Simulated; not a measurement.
**Atomic calculation, with input and output: Db**

A free Db atom in the configuration [Rn] 5f13.5 6d3.5 7s2 (5f: 7 up, 6.5 down, 6d: 3.5 up, 0 down). Computed at this level: scalar-relativistic Kohn-Sham, PBE, spin-polarised, spherical densities, point nucleus (the in-house radial solver).

### Key numbers

| quantity | value |
| --- | --- |
| outcome | converged |
| total energy | −39519.2857 hartree |
| kinetic energy | 50229.0102 hartree |
| electron–nucleus energy | −103488.7675 hartree |
| Hartree energy | 14344.6066 hartree |
| exchange–correlation energy | −604.134930 hartree |
| radius at density 0.001 e/bohr³ | 4.84 bohr |
| SCF iterations | 15 |
| hardware | 1 CPU thread, shared host |

### The input
```
Z 105
configuration [Rn] 5f13.5 6d3.5 7s2
relativity scalar-relativistic
functional pbe,pbe
spin polarised
nucleus point
c 137.035999084
```

Energies in input and log are in hartree, lengths in bohr.

### The program's output
```
1s      1   1.0000       -5967.34945481
2s      1   1.0000       -1177.82031965
2p      1   3.0000        -918.80190518
3s      1   1.0000        -309.56606942
3p      1   3.0000        -239.83133586
3d      1   5.0000        -192.41096381
4s      1   1.0000         -84.98012032
4p      1   3.0000         -62.39236032
4d      1   5.0000         -44.31823084
4f      1   7.0000         -26.64602358
5s      1   1.0000         -20.46688658
5p      1   3.0000         -13.12377181
5d      1   5.0000          -6.76891009
5f      1   7.0000          -0.95693598
6s      1   1.0000          -3.17823707
6p      1   3.0000          -1.41903195
6d      1   3.5000          -0.14544787
7s      1   1.0000          -0.26228139
1s      2   1.0000       -5967.34957942
2s      2   1.0000       -1177.81797823
2p      2   3.0000        -918.79977199
3s      2   1.0000        -309.56205729
3p      2   3.0000        -239.82696489
3d      2   5.0000        -192.40656852
4s      2   1.0000         -84.97623563
4p      2   3.0000         -62.38908719
4d      2   5.0000         -44.31438716
4f      2   7.0000         -26.64104408
5s      2   1.0000         -20.45309918
5p      2   3.0000         -13.10832321
5d      2   5.0000          -6.75248836
5f      2   6.5000          -0.93259937
6s      2   1.0000          -3.14566967
6p      2   3.0000          -1.36526426
6d      2   0.0000          -0.07862710
7s      2   1.0000          -0.20331619
Etot -39519.28567713137
Ekin 50229.01019496267
Encl -103488.76750607333
Eh 14344.606563802317
Exc -604.1349298230191
err 3.2485363977999416e-09
it 15
```

### Orbitals

| orbital | occupation | energy (eV) | ⟨r⟩ (bohr) | outer maximum (bohr) |
| --- | --- | --- | --- | --- |
| 1s down | 1 | −162379.9 | 0.01100 | 0.00617 |
| 1s up | 1 | −162379.9 | 0.01100 | 0.00617 |
| 2s up | 1 | −32050.1 | 0.04617 | 0.0386 |
| 2s down | 1 | −32050.1 | 0.04617 | 0.0386 |
| 2p up | 3 | −25001.9 | 0.04521 | 0.0348 |
| 2p down | 3 | −25001.8 | 0.04521 | 0.0348 |
| 3s up | 1 | −8423.7 | 0.1199 | 0.111 |
| 3s down | 1 | −8423.6 | 0.1199 | 0.111 |
| 3p up | 3 | −6526.1 | 0.1279 | 0.118 |
| 3p down | 3 | −6526.0 | 0.1279 | 0.118 |
| 3d up | 5 | −5235.8 | 0.1173 | 0.0969 |
| 3d down | 5 | −5235.6 | 0.1173 | 0.0969 |
| 4s up | 1 | −2312.4 | 0.2566 | 0.246 |
| 4s down | 1 | −2312.3 | 0.2566 | 0.246 |
| 4p up | 3 | −1697.8 | 0.2835 | 0.270 |
| 4p down | 3 | −1697.7 | 0.2835 | 0.270 |
| 4d up | 5 | −1206.0 | 0.2927 | 0.273 |
| 4d down | 5 | −1205.9 | 0.2927 | 0.273 |
| 4f up | 7 | −725.075 | 0.2806 | 0.232 |
| 4f down | 7 | −724.940 | 0.2806 | 0.232 |
| 5s up | 1 | −556.932 | 0.5142 | 0.495 |
| 5s down | 1 | −556.557 | 0.5142 | 0.495 |
| 5p up | 3 | −357.116 | 0.5892 | 0.560 |
| 5p down | 3 | −356.696 | 0.5892 | 0.560 |
| 5d up | 5 | −184.191 | 0.6738 | 0.621 |
| 5d down | 5 | −183.745 | 0.6736 | 0.621 |
| 6s up | 1 | −86.484 | 1.104 | 1.02 |
| 6s down | 1 | −85.598 | 1.100 | 1.02 |
| 6p up | 3 | −38.614 | 1.407 | 1.25 |
| 6p down | 3 | −37.151 | 1.397 | 1.24 |
| 5f up | 7 | −26.040 | 0.8926 | 0.720 |
| 5f down | 6.5 | −25.377 | 0.8869 | 0.719 |
| 7s up | 1 | −7.137 | 3.022 | 2.57 |
| 7s down | 1 | −5.533 | 3.167 | 2.63 |
| 6d up | 3.5 | −3.958 | 2.417 | 1.80 |
| 6d down | 0 | −2.140 | 2.581 | 1.79 |

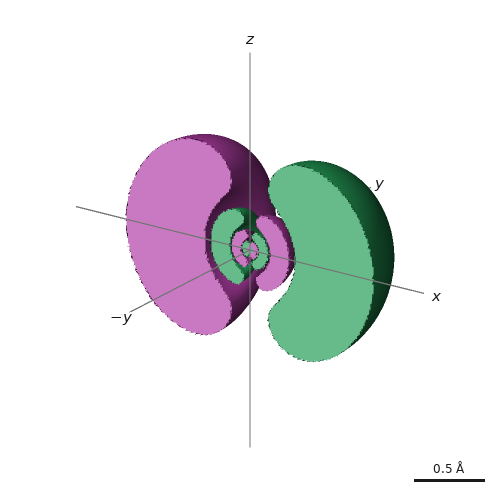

*The 6p(x) orbital of up spin. The surface of constant |ψ| that holds about 80 % of the electron is drawn, green where ψ is positive and pink where it is negative, with the half in front of the xz plane cut away and the cut face painted. The radial function comes from the spherical calculation and is multiplied by a real spherical harmonic; the overall sign is chosen so that the largest lobe of P(r) is positive; at the scalar-relativistic level it is the large component.*

It has the nodal plane yz and 4 radial nodes, at r = 0.0497, 0.141, 0.317 and 0.694 bohr; only the outer 3 can be made out at this scale. The outermost maximum of P² lies at 1.25 bohr, ⟨r⟩ = 1.41 bohr, 90 % of the charge lies within 2.03 bohr, and the eigenvalue is −38.6 eV, with 3 electrons in the shell for this spin.

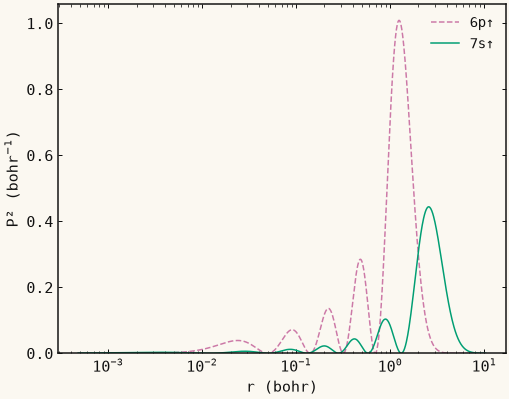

*The radial probability densities P² of 6p up and 7s up.*

6p up: outer maximum at 1.25 bohr, ⟨r⟩ = 1.41 bohr, 4 nodes, eigenvalue −38.6 eV; 7s up: outer maximum at 2.57 bohr, ⟨r⟩ = 3.02 bohr, 6 nodes, eigenvalue −7.14 eV.

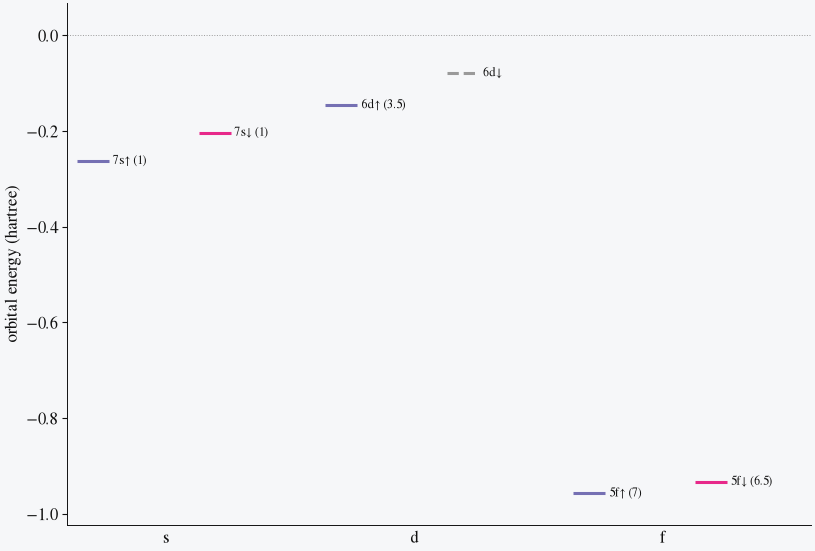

*The outer levels are drawn (occupations in brackets, up spins at the left of each column and down spins at the right, empty levels dashed).*

The highest occupied level is 6d up at −0.145 hartree. The highest 3 occupied levels, from the top down, are 6d up (−0.145 hartree), 7s down (−0.203 hartree), 7s up (−0.262 hartree). The lowest empty level drawn is 6d down at −0.0786 hartree. The largest exchange splitting (down less up) among the shells drawn in both spins is that of 6d, 0.0668 hartree. The open 5f shell lies under a filled one.

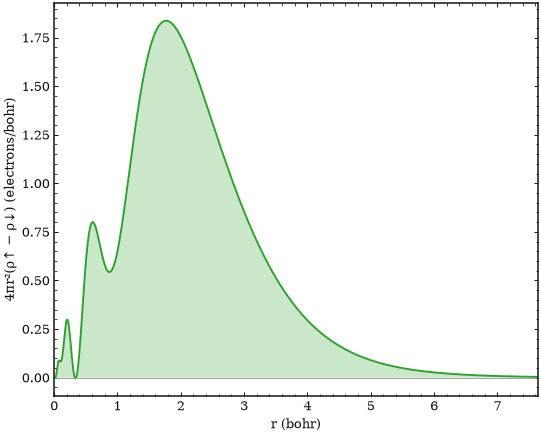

*The radial spin density.*

The curve integrates to 4 unpaired electrons, held by 5f (+0.5) and 6d (+3.5). Its largest value, 1.84 electrons/bohr, lies near r = 1.8 bohr. Regions of the opposite sign are negligible.

Time and hardware: the run behind this took 0.33 s on one thread (processor not recorded).
